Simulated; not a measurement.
**AlH3 (model cell, started as ReO3 type): the cell at rest**

Wanted: the relaxed cell of AlH3 (model cell, started as ReO3 type).

Calculated with an electronic-structure code; DFT PBEsol, scalar-relativistic, plane waves, PAW.

The structure was built from a prototype and need not be the compound's stable phase.

## (1) The starting structure

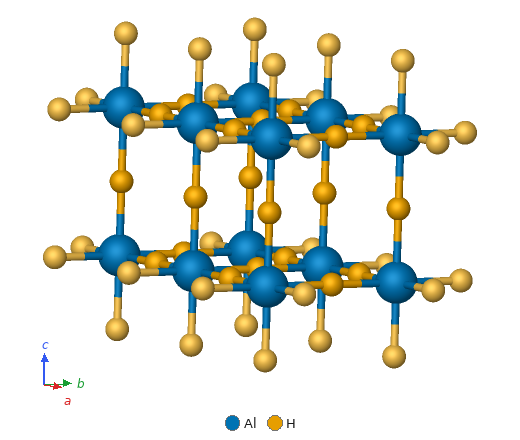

The cell as given, slightly off an axis (aluminium blue, hydrogen orange). 2×1×1 cells are drawn. Some periodic images of atoms are drawn too.

## (2) Probe on a coarse mesh

First a cheap look: the gap decides the mesh and the occupations, the pressure tells how far the cell has to move.

input.yaml reads:

```yaml
crystal:
  lattice:
    - [3.7539, 0.0, 0.0]
    - [0.0, 3.7539, 0.0]
    - [0.0, 0.0, 3.7539]
  atoms:
    - { symbol: Al, position: [0.0, 0.0, 0.0] }
    - { symbol: H, position: [0.5, 0.0, 0.0] }
    - { symbol: H, position: [0.0, 0.5, 0.0] }
    - { symbol: H, position: [0.0, 0.0, 0.5] }
kpoints:
  mp_grid: { grid: [6, 6, 6] }
hamiltonian:
  xc: pbesol
scf:
  occupations: { method: gaussian, width: 0.1 }
output:
  forces: true
  stress: true
  eigenvalues: true
```

Launch:

```sh
$ dft run input.yaml --threads 4 --pin off --max-ram 7168MiB --backend cpu --events-out ev --progress --plain --runs-dir out
```

Numbers of over 12 decimals in the logs are rounded to 6 here.

The log of the run:

```text
Engine: dft, aarch64-unknown-linux-gnu
Pseudopotentials: kind: paw
Pseudopotential: Al, paw, valence charge 3, recommended cutoff 420 eV (normal), Al.paw
Pseudopotential: H, paw, valence charge 1, recommended cutoff 420 eV (normal), H.paw
Functional definition: PBEsol
  exchange = pbesol_x
  correlation = pbesol_c
Crystal: 4 atoms, lattice volume = 52.899 Å³
[...]
P = ⅓ Tr σ = -10.2714 GPa (-102.714 kbar)
--- Band table (eV; the first three rows and the last of 20) ---
  k-point 0: bands = ["-8.1560", "-1.0255", "-1.0255", "3.6713", "3.6713", "3.6713", "7.6697"]
  k-point 1: bands = ["-7.9265", "-1.9252", "-0.9680", "3.8549", "3.8549", "4.2452", "8.6117"]
  k-point 2: bands = ["-7.3102", "-3.4993", "-0.8482", "4.3057", "4.3057", "5.3909", "8.8016"]
  k-point 19: bands = ["-3.4321", "-3.4321", "-3.4321", "-1.4968", "4.8884", "4.8884", "4.8884"]
[key lines of the parts left out:]
SCF converged after 6 iterations
Free energy (F): -570.821966 eV
Fermi energy:    -0.733164 eV
```

The job ended after 0.74 s (4 threads of Arm Neoverse V2, shared host; peak memory 0.26 GiB).

Numbers from this step:

| Property | Result |
| --- | --- |
| pressure | -10.27 GPa |
| volume per atom | 13.22 Å³ |
| gap on the k-mesh | 0 eV |

The coarse mesh shows no gap and a pressure of -10.3 GPa.

## (3) Coarse relaxation

The start is far from rest, so a relaxation with loose tolerances brings it close first.

input.yaml, as its differences from that of step 2:

```diff
@@ -20 +20,6 @@
   eigenvalues: true
+relax:
+  adjacent_minimum: "off"
+  f_tol: 0.05
+  max_steps: 80
+  cell: { stress_tol: 0.5 }
```

The log of the run:

```text
[...]
Crystal: 4 atoms, lattice volume = 52.899 Å³
Basis set: ecut = 420 eV, 1021 PW (Γ), exchange–correlation on 54×54×54 points (8 copies of the dense FFT grid, shifted against one another)
Bands: 7, of which v1, the nominal top of the filled ones, is band 3 counted from 1 (2 counted from 0)
Symmetry: 48 space group operations
[...]
k-points: 20 of 216
[...]
--- Relaxed structure (4 steps of the walk, 4 accepted, 1 SCFs on fresh bases) ---
  F+E_penalty+E_count = -571.34159953 eV   max|allowed force component| = 1.572e-31 eV/Å   (the final SCF, on the basis selected at the relaxed cell)
  cell:  # Å, volume = 39.8167 Å³
    - [3.414719, 0, 0]
    - [0, 3.414719, 0]
    - [0, 0, 3.414719]
  atoms:
    - { symbol: Al, position: [0, 0, 0] }
    - { symbol: H, position: [0.5, 0, 0] }
    - { symbol: H, position: [0, 0.5, 0] }
    - { symbol: H, position: [0, 0, 0.5] }
[key lines of the parts left out:]
SCF converged after 4 iterations
Free energy (F): -571.341600 eV
Fermi energy:    0.968073 eV
P = ⅓ Tr σ = -0.1451 GPa (-1.451 kbar)
```

Elapsed: 1.1 s, on 4 threads; peak memory 0.28 GiB; 3.2 s of CPU time.

Relaxation path:

| step | energy less that of the first step (eV) | largest force component (eV/Å) | pressure (GPa) | volume (Å³) |
| --- | --- | --- | --- | --- |
| 1 | 0.0000 | 0.0000 | -10.27 | 52.90 |
| 2 | -0.3965 | 0.0000 | -6.20 | 45.53 |
| 3 | -0.5219 | 0.0000 | 1.27 | 38.98 |
| 4 | -0.5244 | 0.0000 | -0.03 | 39.82 |
| 5* | -0.5196 | 0.0000 | -0.15 | 39.82 |

Relaxation steps marked * repeat the geometry before them on a plane-wave basis chosen anew for their cell, so energy and pressure can jump there.

The run keeps the 48 symmetry operations that it works with, so distortions that break them were not tested.

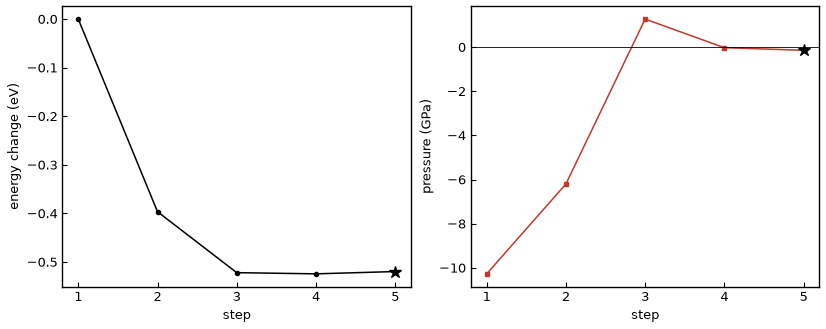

Energy and pressure along the relaxation. Stars mark steps on a basis chosen anew.

| conventional cell, symmetrised | before | after | change |
| --- | --- | --- | --- |
| a (Å) | 3.754 | 3.415 | -9.0 % |
| b (Å) | 3.754 | 3.415 | -9.0 % |
| c (Å) | 3.754 | 3.415 | -9.0 % |
| volume (Å³/atom) | 13.22 | 9.95 | -24.7 % |

The relaxed structure:

```xyz
4
Lattice="3.4147 0.0000 0.0000 0.0000 3.4147 0.0000 0.0000 0.0000 3.4147" Properties=species:S:1:pos:R:3 pbc="T T T"
Al    0.0000    0.0000    0.0000
H     1.7074    0.0000    0.0000
H     0.0000    1.7074    0.0000
H     0.0000    0.0000    1.7074
```

Numbers from this step:

* pressure: -0.1451 GPa
* volume per atom: 9.954 Å³
* gap on the k-mesh: 0.4859 eV
* direct gap on mesh: 3.608 eV

In this step the volume went from 13.22 to 9.95 Å³/atom.

## (4) Bringing the structure to rest

Harmonic phonons are second derivatives at a point where the forces vanish, and they are wanted at zero stress, so atoms and cell are relaxed first.

input.yaml reads:

```yaml
crystal:
  lattice:
    - [3.4147194344, 0.0, 0.0]
    - [0.0, 3.4147194344, 0.0]
    - [0.0, 0.0, 3.4147194344]
  atoms:
    - { symbol: Al, position: [0.0, 0.0, 0.0] }
    - { symbol: H, position: [0.5, 0.0, 0.0] }
    - { symbol: H, position: [0.0, 0.5, 0.0] }
    - { symbol: H, position: [0.0, 0.0, 0.5] }
kpoints:
  mp_grid: { grid: [10, 10, 10] }
hamiltonian:
  xc: pbesol
scf:
  occupations: { method: gaussian, width: 0.02 }
output:
  forces: true
  stress: true
  eigenvalues: true
relax:
  adjacent_minimum: "off"
  f_tol: 0.005
  max_steps: 80
  cell: { stress_tol: 0.05 }
```

The log of the run:

```text
[...]
Crystal: 4 atoms, lattice volume = 39.817 Å³
Basis set: ecut = 420 eV, 751 PW (Γ), exchange–correlation on 48×48×48 points (8 copies of the dense FFT grid, shifted against one another)
Bands: 7, of which v1, the nominal top of the filled ones, is band 3 counted from 1 (2 counted from 0)
[... 1 set-up line as in the run before ...]
[...]
k-points: 56 of 1000
[...]
SCF iter   1: F=—  HF=-571.346127 eV  |F-HF|=—  |Δ(HF+E_count)|=         —  Δρ=7.56e-3  dr2=1.51e-2  ethr=1.77e-3  ⟨swp⟩=5.8  Hψ=3525  notcnv=0
[...]
SCF iter   6: F=-571.341674 eV  HF=-571.341674 eV  |F-HF|=8.64e-12  |Δ(HF+E_count)|=   4.20e-9  Δρ=4.46e-7  dr2=6.51e-11  ethr=1.90e-11  ⟨swp⟩=1.1  Hψ=1120  notcnv=0
SCF 1 converged in 6 iterations: F = -571.341674 eV  dr2 = 6.51e-11
[...]
relax step   1: F+E_penalty+E_count = -571.34167444 eV  Δ(F+E_penalty+E_count) = +0.000e0 eV  max|allowed force component| = 1.906e-30 eV/Å  Δτ_max = 0.0000 Å  P = -0.142 GPa  Ω = 39.817 Å³  (6 SCF iters, dr2 threshold 1.00e-7 eV, accepted)
Crystal: 4 atoms, lattice volume = 39.751 Å³
[...]
SCF iter   3: F=-571.341780 eV  HF=-571.341780 eV  |F-HF|=1.26e-8  |Δ(HF+E_count)|=   1.47e-7  Δρ=4.84e-6  dr2=8.09e-9  ethr=8.40e-10  ⟨swp⟩=3.0  Hψ=1454  notcnv=0
SCF 2 converged in 3 iterations: F = -571.341780 eV  dr2 = 8.09e-9
relax step   2: F+E_penalty+E_count = -571.34177990 eV  Δ(F+E_penalty+E_count) = -1.055e-4 eV  max|allowed force component| = 4.211e-31 eV/Å  Δτ_max = 0.0000 Å  P = -0.042 GPa  Ω = 39.751 Å³  energy of the carried Pulay correction = +6.750e-5 eV  (3 SCF iters, dr2 threshold 5.04e-8 eV, accepted)
[...]
SCF iter   4: F=-571.341710 eV  HF=-571.341710 eV  |F-HF|=4.55e-13  |Δ(HF+E_count)|=   2.21e-9  Δρ=1.95e-7  dr2=1.25e-11  ethr=1.00e-12  ⟨swp⟩=3.1  Hψ=1437  notcnv=0
SCF 3 converged in 4 iterations: F = -571.341710 eV  dr2 = 1.25e-11
relax step   3: F+E_penalty+E_count = -571.34171025 eV  Δ(F+E_penalty+E_count) = +6.966e-5 eV  max|allowed force component| = 7.447e-31 eV/Å  Δτ_max = 0.0000 Å  P = -0.044 GPa  Ω = 39.751 Å³  stress off target by 4.43e-2 GPa  SCF on the basis re-selected at this cell (its energy is not comparable with the rows above)  (4 SCF iters)
[...]
SCF converged after 4 iterations
Free energy (F): -571.341710 eV
[...]
Internal energy: -571.341710 eV  (E = F + TS)
E sigma→0 (E₀):  -571.341710 eV
Fermi energy:    0.971950 eV
[...]
--- Stress (GPa, compression-positive) ---
       -0.044319      -0.000000       0.000000
       -0.000000      -0.044319      -0.000000
        0.000000      -0.000000      -0.044319
  P = ⅓ Tr σ = -0.0443 GPa (-0.443 kbar)
--- Band table (eV; the first three rows and the last of 56) ---
[...]
--- Relaxed structure (2 steps of the walk, 2 accepted, 1 SCFs on fresh bases) ---
[...]
cell:  # Å, volume = 39.7508 Å³
    - [3.412836, 0, 0]
    - [0, 3.412836, 0.0]
    - [0, 0.0, 3.412836]
  atoms:
    - { symbol: Al, position: [0, 0, 0] }
    - { symbol: H, position: [0.500000, 0, 0] }
    - { symbol: H, position: [0, 0.500000, 0] }
    - { symbol: H, position: [0, 0, 0.500000] }
```

Elapsed: 0.93 s, on 4 threads; peak memory 0.29 GiB.

Little changed from the start: no atom moved by 0.005 Å and no cell edge by 0.1 %.

Numbers from this step:

| Item | Value |
| --- | --- |
| pressure | -0.04432 GPa |
| gap on the k-mesh | 0.4944 eV |
| volume per atom | 9.938 Å³ |
| direct gap on mesh | 3.619 eV |

In this step the volume went from 9.95 to 9.94 Å³/atom.

## (5) Relaxing to small forces for the phonons

Phonons need a cell at rest on their own settings, so the relaxation is repeated with tight tolerances on forces and stress on the k mesh and occupations of the first response run.

input.yaml reads:

```yaml
crystal:
  lattice:
    - [3.412835894, 0.0, 0.0]
    - [0.0, 3.412835894, 0.0]
    - [0.0, 0.0, 3.412835894]
  atoms:
    - { symbol: Al, position: [0.0, 0.0, 0.0] }
    - { symbol: H, position: [0.5, 0.0, 0.0] }
    - { symbol: H, position: [0.0, 0.5, 0.0] }
    - { symbol: H, position: [0.0, 0.0, 0.5] }
kpoints:
  mp_grid: { grid: [12, 12, 12] }
hamiltonian:
  xc: pbesol
scf:
  occupations: { method: fixed }
output:
  forces: true
  stress: true
  eigenvalues: true
relax:
  adjacent_minimum: "off"
  f_tol: 0.001
  max_steps: 60
  cell: { stress_tol: 0.01 }
```

The log of the run:

```text
[...]
Crystal: 4 atoms, lattice volume = 39.751 Å³
Basis set: ecut = 420 eV, 751 PW (Γ), exchange–correlation on 48×48×48 points (8 copies of the dense FFT grid, shifted against one another)
Bands: 7, of which v1, the nominal top of the filled ones, is band 3 counted from 1 (2 counted from 0)
[... 1 set-up line as in the run before ...]
[...]
k-points: 84 of 1728
[...]
--- Band table (eV; the first three rows and the last of 84) ---
[...]
--- Relaxed structure (3 steps of the walk, 3 accepted, 1 SCFs on fresh bases) ---
[...]
cell:  # Å, volume = 39.7218 Å³
    - [3.412006, 0, 0]
    - [0, 3.412006, 0.0]
    - [0, 0.0, 3.412006]
  atoms:
    - { symbol: Al, position: [0, 0, 0] }
    - { symbol: H, position: [0.500000, 0, 0] }
    - { symbol: H, position: [0, 0.500000, 0] }
    - { symbol: H, position: [0, 0, 0.500000] }
[key lines of the parts left out:]
SCF converged after 7 iterations
Free energy (F): -571.341705 eV
Fermi energy:    0.728612 eV
P = ⅓ Tr σ = -0.0009 GPa (-0.009 kbar)
```

Run time: 1.6 s. Hardware: 4 threads; peak memory 0.3 GiB.

Little changed from the start: no atom moved by 0.005 Å and no cell edge by 0.1 %.

This step gave:

| Item | Value |
| --- | --- |
| pressure | -8.93e-4 GPa |
| gap on the k-mesh | 0.4981 eV |
| volume per atom | 9.930 Å³ |
| direct gap on mesh | 3.624 eV |

The forces vanish by symmetry and the pressure is -0.001 GPa, within the tolerances set. The cell now holds 9.93 Å³/atom.

## (6) What came out

* space group after relaxation (within 0.01 Å): Pm-3m
* lattice constant a: 3.412 Å
* lattice constant b: 3.412 Å
* lattice constant c: 3.412 Å
* volume per atom: 9.93 Å³
* gap on the k-mesh: 0.498 eV

**Reading.** The forces vanish by symmetry and the pressure is -0.001 GPa, within the tolerances set. The cell now holds 9.93 Å³/atom. The relaxation keeps the symmetry of its start, so it says nothing on stability against lower symmetry. The starting cell was built on a prototype and not taken from a measurement, so the phase need not exist.

[Logs are printed without paths, hosts, clocks, repeated set-up lines and the standing remarks that a program may print on its own settings, such as how far it seeks lower states.]

[Hosts, paths, dates, database ids (printed as entryN), source tags and the programs' standing remarks are cut or masked in the printed files.]
